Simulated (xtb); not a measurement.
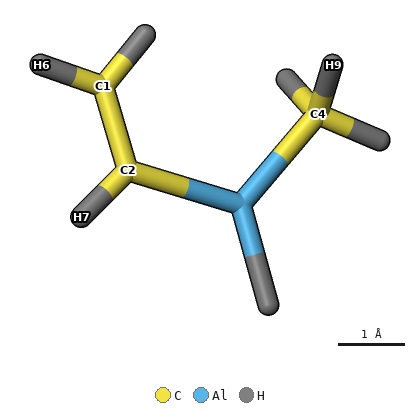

Fig. 1: The structure (stick view, seen at a tilt; atoms are numbered from 1 in the order of the input). Sticks mark near contacts. Bond lengths as drawn: Al–C 1.95 Å, Al–H 1.59 Å, C–C 1.34 Å and C–H 1.09 to 1.10 Å.

# Energy and gradient calculation, with input and output: C3H7Al

C3H7Al, multiplicity 3, computed with GFN1-xTB (xtb 6.7.1).

The geometry is that of the parent species in another charge or spin state. The geometry comes from this level: PBE0-D4/def2-TZVP.

## The program's output
```
* xtb version 6.7.1
   ID    Z sym.   atoms
    1    6 C      1, 2, 4
    2   13 Al     3
    3    1 H      5-11

           -------------------------------------------------
          |                Calculation Setup                |
           -------------------------------------------------

          program call               : xtb geom.xyz --chrg 0 --uhf 2 --gfn 1 --grad
          coordinate file            : geom.xyz
          omp threads                :                     1

           -------------------------------------------------
          |                 G F N 1 - x T B                 |
           -------------------------------------------------

      * Hamiltonian:
        H0-scaling (s, p, d)           1.850000    2.250000    2.000000
        zeta-weighting                 0.000000
      * Dispersion:
        s8                             2.400000
        a1                             0.630000
        a2                             5.000000
        s9                             0.000000
      * Repulsion:
        kExp                           1.500000
        rExp                           1.000000
      * Coulomb:
        alpha                          2.000000
        third order                    atomic
        anisotropic                    false
      * Halogen bond correction:
        rad-scale                      1.300000
        damping                        0.440000

          ...................................................
          :                      SETUP                      :
          :.................................................:
          :  # basis functions                  36          :
          :  # atomic orbitals                  35          :
          :  # shells                           23          :
          :  # electrons                        22          :
          :  # halogen bonds                     0          :
          :  max. iterations                   250          :
          :  Hamiltonian                  GFN1-xTB          :
          :  restarted?                      false          :
          :  GBSA solvation                  false          :
          :  PC potential                    false          :
          :  electronic temp.          300.0000000     K    :
          :  accuracy                    1.0000000          :
          :  -> integral cutoff          0.2500000E+02      :
          :  -> integral neglect         0.1000000E-07      :
          :  -> SCF convergence          0.1000000E-05 Eh   :
          :  -> wf. convergence          0.2000000E-04 e    :
          :  Broyden damping             0.4000000          :
          :  net charge                          0          :
          :  unpaired electrons                  2          :
          ...................................................

 iter      E             dE          RMSdq      gap      omega  full diag
   1    -11.2913911 -0.112914E+02  0.802E+00    0.61       0.0  T
   2    -11.3186304 -0.272393E-01  0.500E+00    0.50       1.0  T
   3    -11.3029223  0.157081E-01  0.114E+00    0.92       1.0  T
   4    -11.3195929 -0.166705E-01  0.409E-01    0.57       1.0  T
   5    -11.3214560 -0.186313E-02  0.841E-02    0.65       1.0  T
   6    -11.3215076 -0.516255E-04  0.167E-02    0.67       1.8  T
   7    -11.3215081 -0.457296E-06  0.328E-03    0.67       9.2  T
   8    -11.3215081 -0.120298E-07  0.174E-03    0.67      17.3  T
   9    -11.3215081 -0.939760E-08  0.247E-04    0.67     121.8  T
  10    -11.3215081 -0.150656E-09  0.323E-05    0.67     932.4  T
  11    -11.3215081 -0.758860E-11  0.187E-05    0.67    1608.9  T

   *** convergence criteria satisfied after 11 iterations ***

         #    Occupation            Energy/Eh            Energy/eV
      -------------------------------------------------------------
         1        2.0000           -0.6302374             -17.1496
       ...           ...                  ...                  ...
         6        2.0000           -0.5230711             -14.2335
         7        2.0000           -0.5050382             -13.7428
         8        2.0000           -0.4734672             -12.8837
         9        2.0000           -0.4359488             -11.8628
        10        1.9999           -0.4200193             -11.4293
        11        1.0001           -0.4032886             -10.9740
        12        1.0000           -0.2291418              -6.2353 (HOMO)
        13        0.0000           -0.2044811              -5.5642 (LUMO)
        14                         -0.1339990              -3.6463
        15                         -0.1197815              -3.2594
        16                         -0.1178925              -3.2080
        17                         -0.1005077              -2.7350
       ...                                ...                  ...
        35                          1.0507802              28.5932
      -------------------------------------------------------------
                  HL-Gap            0.0246607 Eh            0.6711 eV
             Fermi-level           -0.3142327 Eh           -8.5507 eV

 transition dipole moment (au) for excitation:          11          12
     X       Y       Z
  -0.1571  -0.0876   0.0739  total (au/Debye):    0.194   0.494
 dE (eV)             :    4.739
 oscillator strength :  0.62079E-02

 SCC (total)                   0 d,  0 h,  0 min,  0.012 sec
 SCC setup                      ...        0 min,  0.000 sec (  0.686%)
 Dispersion                     ...        0 min,  0.000 sec (  0.319%)
 classical contributions        ...        0 min,  0.000 sec (  0.142%)
 integral evaluation            ...        0 min,  0.002 sec ( 17.715%)
 iterations                     ...        0 min,  0.003 sec ( 21.650%)
 molecular gradient             ...        0 min,  0.005 sec ( 37.323%)
 printout                       ...        0 min,  0.003 sec ( 22.094%)

         :::::::::::::::::::::::::::::::::::::::::::::::::::::
         ::                     SUMMARY                     ::
         :::::::::::::::::::::::::::::::::::::::::::::::::::::
         :: total energy             -11.160425953621 Eh    ::
         :: gradient norm              0.129961853326 Eh/a0 ::
         :: HOMO-LUMO gap              0.671052209847 eV    ::
         ::.................................................::
         :: SCC energy               -11.321508087503 Eh    ::
         :: -> electrostatic           0.007335091077 Eh    ::
         :: repulsion energy           0.164183343472 Eh    ::
         :: dispersion energy         -0.003101209591 Eh    ::
         :: halogen bond corr.         0.000000000000 Eh    ::
         :: add. restraining           0.000000000000 Eh    ::
         :: total charge               0.000000000008 e     ::
         :::::::::::::::::::::::::::::::::::::::::::::::::::::

           -------------------------------------------------
          |                Property Printout                |
           -------------------------------------------------

    * Orbital Energies and Occupations

         #    Occupation            Energy/Eh            Energy/eV
      -------------------------------------------------------------
         1        2.0000           -0.6302374             -17.1496
         2        2.0000           -0.6079650             -16.5436
         3        2.0000           -0.5607581             -15.2590
         4        2.0000           -0.5309884             -14.4489
         5        2.0000           -0.5254251             -14.2975
         6        2.0000           -0.5230711             -14.2335
         7        2.0000           -0.5050382             -13.7428
         8        2.0000           -0.4734672             -12.8837
         9        2.0000           -0.4359488             -11.8628
        10        1.9999           -0.4200193             -11.4293
        11        1.0001           -0.4032886             -10.9740
        12        1.0000           -0.2291418              -6.2353 (HOMO)
        13        0.0000           -0.2044811              -5.5642 (LUMO)
        14                         -0.1339990              -3.6463
        15                         -0.1197815              -3.2594
        16                         -0.1178925              -3.2080
        17                         -0.1005077              -2.7350
        18                         -0.0936591              -2.5486
        19                         -0.0800839              -2.1792
        20                         -0.0472450              -1.2856
        21                         -0.0279311              -0.7600
        22                         -0.0031658              -0.0861
        23                          0.0477468               1.2993
       ...                                ...                  ...
        35                          1.0507802              28.5932
      -------------------------------------------------------------
                  HL-Gap            0.0246607 Eh            0.6711 eV
             Fermi-level           -0.3142327 Eh           -8.5507 eV

  Mulliken/CM5 charges         n(s)   n(p)   n(d)
     1C    -0.22792 -0.32506   0.990  3.238  0.000
     2C    -0.13668 -0.16097   1.061  3.075  0.000
     3Al    0.31481  0.15087   1.308  1.054  0.323
     4C    -0.17126 -0.28313   1.031  3.141  0.000
     5H     0.04183  0.09604   0.958  0.000  0.000
     6H     0.06865  0.12038   0.931  0.000  0.000
     7H     0.06822  0.12489   0.932  0.000  0.000
     8H    -0.12667 -0.05367   1.127  0.000  0.000
     9H     0.05662  0.11052   0.943  0.000  0.000
    10H     0.05579  0.10962   0.944  0.000  0.000
    11H     0.05661  0.11050   0.943  0.000  0.000

Wiberg/Mayer (AO) data.
largest (>0.10) Wiberg bond orders for each atom

 ---------------------------------------------------------------------------
     #   Z sym  total        # sym  WBO       # sym  WBO       # sym  WBO
 ---------------------------------------------------------------------------
     1   6 C    3.562 --     2 C    1.528     5 H    0.901     6 H    0.879
                             3 Al   0.215
     2   6 C    3.546 --     1 C    1.528     3 Al   0.933     7 H    0.893
     3  13 Al   3.119 --     2 C    0.933     4 C    0.885     8 H    0.799
                             1 C    0.215
     4   6 C    3.934 --     9 H    0.936    11 H    0.936    10 H    0.933
                             3 Al   0.885     8 H    0.123
     5   1 H    0.997 --     1 C    0.901
     6   1 H    0.991 --     1 C    0.879
     7   1 H    0.995 --     2 C    0.893
     8   1 H    0.983 --     3 Al   0.799     4 C    0.123
     9   1 H    0.997 --     4 C    0.936
    10   1 H    0.996 --     4 C    0.933
    11   1 H    0.997 --     4 C    0.936
 ---------------------------------------------------------------------------

Topologies differ in total number of bonds
Writing topology from bond orders to xtbtopo.mol

 dipole moment from electron density (au)
     X       Y       Z
   0.1239  -0.7434  -0.6167  total (Debye):    2.475

           -------------------------------------------------
          | TOTAL ENERGY              -11.160425953621 Eh   |
          | GRADIENT NORM               0.129961853326 Eh/α |
          | HOMO-LUMO GAP               0.671052209847 eV   |
           -------------------------------------------------

------------------------------------------------------------------------
------------------------------------------------------------------------
 total:
 *  cpu-time:     0 d,  0 h,  0 min,  0.019 sec
 * ratio c/w:     1.000 speedup
 SCF:
 *  cpu-time:     0 d,  0 h,  0 min,  0.012 sec
 * ratio c/w:     1.000 speedup
```

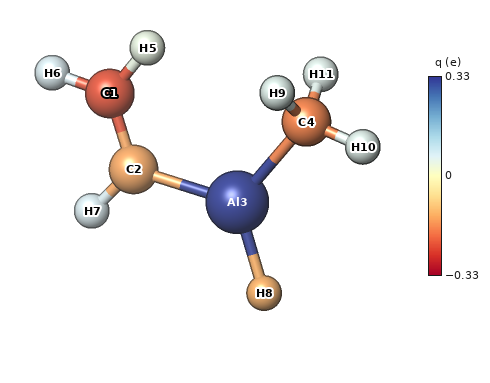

Fig. 2: Mulliken charges, as the colour of each atom (ball-and-stick view, seen at a tilt; atoms are numbered from 1 in the order of the input). By element: C −0.23 to −0.14, Al +0.31 and H −0.13 to +0.07 e.

This output came from the following input.

## Input file (geom.xyz)
```
11

C     -0.766700     1.712800     0.405900
C      0.021200     0.968100     1.187100
Al     0.696000    -0.749700     0.572700
C      0.194600    -1.366100    -1.212200
H     -1.056600     1.389000    -0.592200
H     -1.165100     2.679000     0.712100
H      0.255500     1.378500     2.170100
H      1.634200    -1.616700     1.522400
H      0.505800    -0.651400    -1.981500
H      0.638700    -2.333100    -1.459300
H     -0.892200    -1.467300    -1.304600
```

Launched with:
```bash
xtb geom.xyz --chrg 0 --uhf 2 --gfn 1 --grad > out.txt
```

## Summary

| quantity | value |
| --- | --- |
| outcome | converged |
| electrons treated | 22 |
| total energy | −11.160426 hartree |
| dispersion energy | −0.003101 hartree |
| basis functions | 36 |
| largest force | 4.949 eV/Å |
| dipole moment | 2.48 D |
| hardware | 1 thread of Intel Xeon (Sapphire Rapids), 192 GiB of memory available, shared host |
| peak memory | 0.07 GiB |
